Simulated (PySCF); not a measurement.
NMR shielding calculation, with input and output: C$_{4}$AlN$_{4}$ (charge −1)

The run: NMR shielding calculation of C$_{4}$AlN$_{4}$, charge −1. Method and program: GIAO B3LYP/pcSseg-1 NMR shielding, non-relativistic, gas phase (PySCF 2.14.0).

Some settings of this run were made unusual or wrong on purpose. The geometry comes from this level: GFN2-xTB, altered.

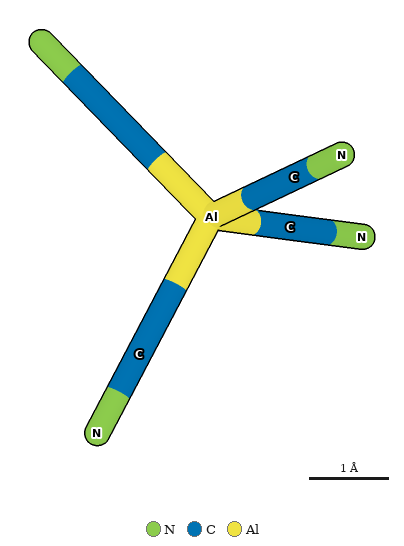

*The structure (stick view, seen at a tilt). Sticks mark near contacts.*

Bond lengths as drawn: Al–C 1.65 to 2.00 Å and C–N 1.16 to 1.50 Å.

## The input
```
{"job": {"kind": "nmr", "xc": "B3LYP", "basis": "pcSseg-1", "pop": true, "scf": {"max_cycle": 93}}, "charge": -1, "multiplicity": 1}
N      0.279309     2.850208    -1.333712
C      0.144984     1.495235    -0.699757
Al     0.000404     0.001965    -0.003521
C     -0.995155    -1.217860    -1.237600
N     -1.569711    -1.923507    -1.949370
C      1.820951    -0.747769     0.349295
N      2.872873    -1.179874     0.553047
C     -0.997178     0.162129     1.722863
N     -1.573914     0.252782     2.719872
```

The first line tells a small driver script what to run in PySCF; the rest is the geometry in Å.

Command:
```bash
OMP_NUM_THREADS=1 python <driver script> task.json out
```

## Output
```
final grid: 100696 points
cycle   1  E = -613.7364884478  dE =  5.334e-01  |g| = 5.928e-01  |ddm| = 3.158e+00
cycle   2  E = -613.2776083986  dE =  4.589e-01  |g| = 1.527e+00  |ddm| = 1.357e+00
cycle   3  E = -613.7632348922  dE = -4.856e-01  |g| = 5.168e-01  |ddm| = 9.731e-01
cycle   4  E = -613.8089740352  dE = -4.574e-02  |g| = 2.659e-01  |ddm| = 3.577e-01
cycle   5  E = -613.8246857700  dE = -1.571e-02  |g| = 4.666e-02  |ddm| = 1.564e-01
cycle   6  E = -613.8251634049  dE = -4.776e-04  |g| = 6.556e-03  |ddm| = 2.881e-02
cycle   7  E = -613.8251751515  dE = -1.175e-05  |g| = 8.998e-04  |ddm| = 6.306e-03
cycle   8  E = -613.8251753264  dE = -1.748e-07  |g| = 2.897e-04  |ddm| = 9.325e-04
cycle   9  E = -613.8251753346  dE = -8.275e-09  |g| = 2.385e-04  |ddm| = 2.929e-04
cycle  10  E = -613.8251753465  dE = -1.185e-08  |g| = 4.246e-05  |ddm| = 1.339e-04
cycle  11  E = -613.8251753468  dE = -3.433e-10  |g| = 1.831e-05  |ddm| = 3.756e-05
converged SCF energy = -613.8251753468

GIAO shielding tensors (ppm)
atom      isotropic    diamagn.    paramagn.     s11        s22        s33       span
  0 N     -475.796     331.586    -807.383   -812.001   -811.812    196.424   1008.425
  1 C     -127.681     251.794    -379.475   -347.735   -347.729    312.422    660.157
  2 Al     523.737     797.577    -273.840    520.129    525.511    525.571      5.443
  3 C       48.836     258.087    -209.251    -69.633    -68.028    284.169    353.802
  4 N      -83.499     341.239    -424.738   -286.180   -284.958    320.642    606.822
  5 C       48.800     258.089    -209.289    -69.691    -68.079    284.170    353.861
  6 N      -83.521     341.243    -424.764   -286.179   -284.933    320.548    606.726
  7 C       48.802     258.088    -209.286    -69.695    -68.076    284.176    353.870
  8 N      -83.559     341.241    -424.800   -286.287   -285.008    320.618    606.906
```

## Outcome

```tsv
quantity	value
outcome	converged
total energy	−613.825175 hartree
HOMO	−5.11 eV
LUMO	0.35 eV
isotropic shielding, N	−475.8 to −83.5 ppm
isotropic shielding, C	−127.7 to 48.8 ppm
isotropic shielding, Al	523.7 ppm
hardware	1 CPU thread, shared host
wall time	23 s
peak memory	0.87 GiB
```

Some settings of this run were drawn to be unusual or wrong. It converged; results that depend on the unusual settings are not reference values.

Hardware: one thread of Arm Neoverse V1. The machine was shared with other jobs.
